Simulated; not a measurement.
**BiH2I: density, localisation and related maps**

The calculation's input:

```
crystal:
  periodic: [false, false, false]
  atoms:
    - {symbol: Bi, position_ang: [0.100054, 0.184267, 0.888394]}
    - {symbol: H, position_ang: [1.600719, 0.199061, -0.124075]}
    - {symbol: H, position_ang: [-0.576646, 1.504182, -0.149488]}
    - {symbol: I, position_ang: [-1.124118, -1.887510, -0.614831]}
basis:
  gaussian: {orbitals: def2-TZVP, initial_orbitals: start.molden}
hamiltonian: {xc: pbe0, dispersion: d4}
output: {orbitals: {seedname: orbitals}}
```

Launched as:

```sh
dft run in.yaml --threads 4 --pin off --events-out ev --progress --plain --max-ram 3916MiB
```

Geometry: PBE-D4/def2-TZVP; core potentials replace the inner electrons of Bi and I.

Theory: RKS PBE0-D4/def2-TZVP.

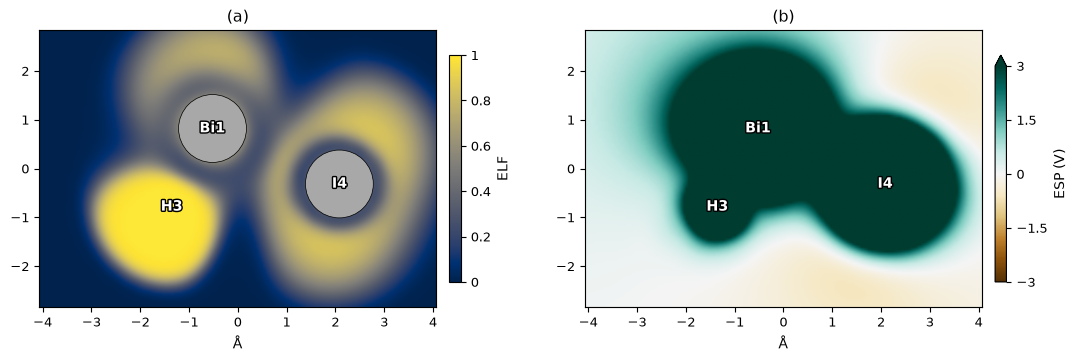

Figure 1. (a) electron localisation function; (b) molecular electrostatic potential on the plane of atoms H3, Bi1 and I4. Grey discs cover the atomic cores in the ELF map.

**Describe what can be read from this map.**

- The plane passes through Bi, H and I nuclei.
- Bi–I (2.84 Å): the ELF peaks at about 0.70 in the valence shell of I, 1.2 Å from its nucleus, and is about 0.60 at the midpoint.
- Bi–H (1.81 Å): the ELF climbs to about 1 towards the hydrogen.
- The ELF also peaks beside I4, away from the bonds: lone-pair regions.
- In this plane, outside the dense part of the molecule, the potential is most negative (−0.6 V) near I4.

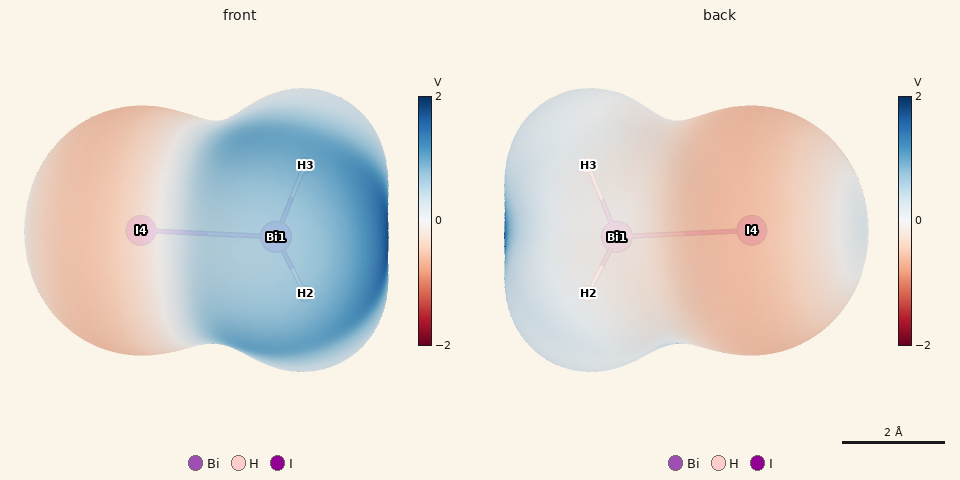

Figure 2. The molecular electrostatic potential painted on the density surface at 0.001 e/bohr³, seen from the front and from behind; the colour scale runs from red (negative) to blue (positive).

**Where is the surface potential most negative and most positive?**

The most negative region (about −0.6 V) lies over I4, the most positive (about +1.7 V) over Bi1. I4 shows a σ-hole: about +0.2 V at the tip opposite its bond, against about −0.6 V on its flanks.

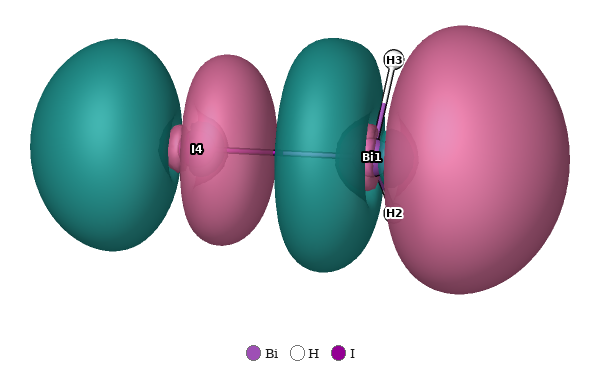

Figure 3. One frontier orbital at ±0.05 Å⁻³ᐟ² (teal and pink are the two phases), seen at a tilt.

**Which orbital is it: HOMO or LUMO?**

The LUMO, at −2.28 eV. It lies mainly on Bi1 (about 60 %) and I4 (about 35 %).

Time and hardware: the PBE0-D4/def2-TZVP single point behind this (4 atoms in its input) took 5.5 s of wall time on 4 threads of Intel Xeon at 2.5 GHz. The host was shared with other jobs. The program was a development build.
